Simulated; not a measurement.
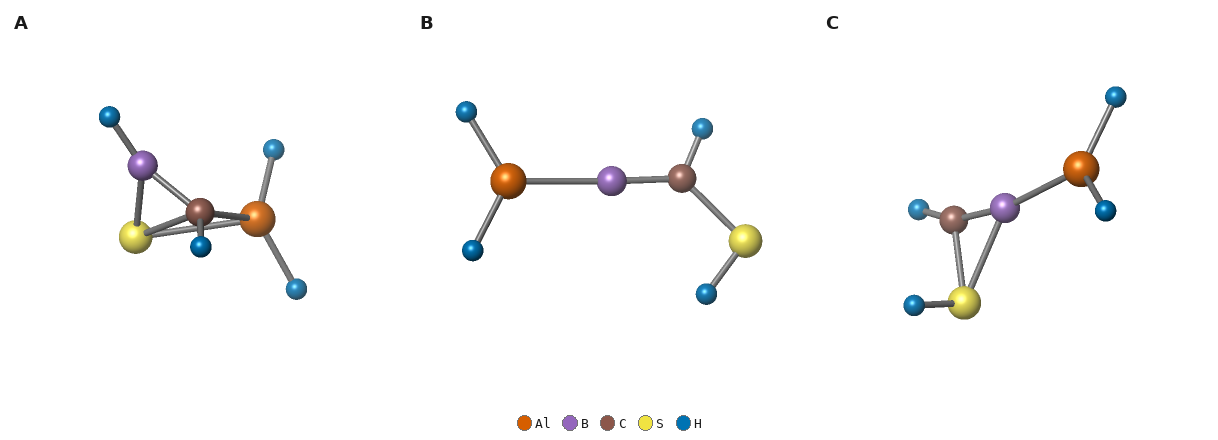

3 stationary structures of one formula. Geometries: PBE0-D4/def2-TZVP. Electronic energies: PBE-D4/def2-TZVPP, without zero-point energy. No frequency run is at hand to confirm each as a minimum. Each is one conformer, not always the lowest.

Rank them by energy, lowest first.

A is lowest (C1); C lies 159.1 kJ/mol above it (C1), B lies 192.4 kJ/mol above it (Cs).

Cost: 3 timed runs behind this (PBE-D4/def2-TZVPP; inputs of 8 atoms) needed 2.6 to 2.9 s of wall time each, on 2 threads of Arm Neoverse V1. The hosts were shared with other jobs. The program was a development build.
